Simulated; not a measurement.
```sh
dft run in.yaml --threads 2 --pin off --events-out ev --progress --plain --max-ram 4352MiB
```

```yaml
crystal:
  periodic: [false, false, false]
  atoms:
    - {symbol: B, position_ang: [-1.173927, 1.579591, -0.510965]}
    - {symbol: C, position_ang: [-0.291512, 0.383469, -0.127766]}
    - {symbol: C, position_ang: [0.825429, 0.735233, 0.544937]}
    - {symbol: B, position_ang: [-0.587997, -1.103017, -0.446457]}
    - {symbol: H, position_ang: [1.057531, 1.774226, 0.781831]}
    - {symbol: H, position_ang: [1.549273, -0.004227, 0.883629]}
    - {symbol: H, position_ang: [0.192658, -1.936198, -0.084686]}
    - {symbol: H, position_ang: [-1.571454, -1.429077, -1.040522]}
basis:
  gaussian: {orbitals: def2-TZVPP}
correlation: {method: ccsd_t}
```

What structure does this define?

Formula C₂H₄B₂. The point group is Cs. All atoms lie on one plane. Coordination: 2 C trigonal planar; 1 B trigonal planar.

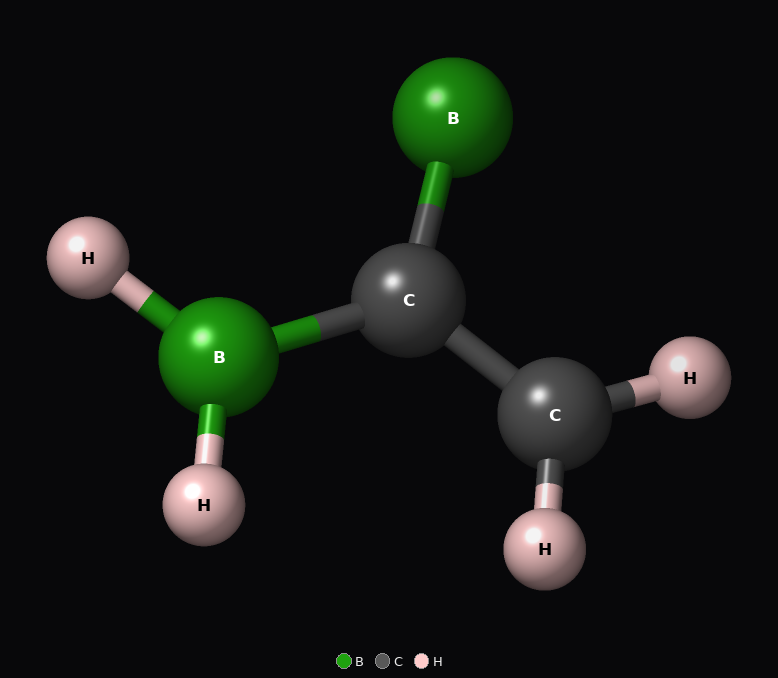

Timing: the CCSD(T)/def2-TZVPP run behind this (8 atoms in its input) took 34 s of wall time on 2 threads of Arm Neoverse V2. The host was shared, and the program was a development build.
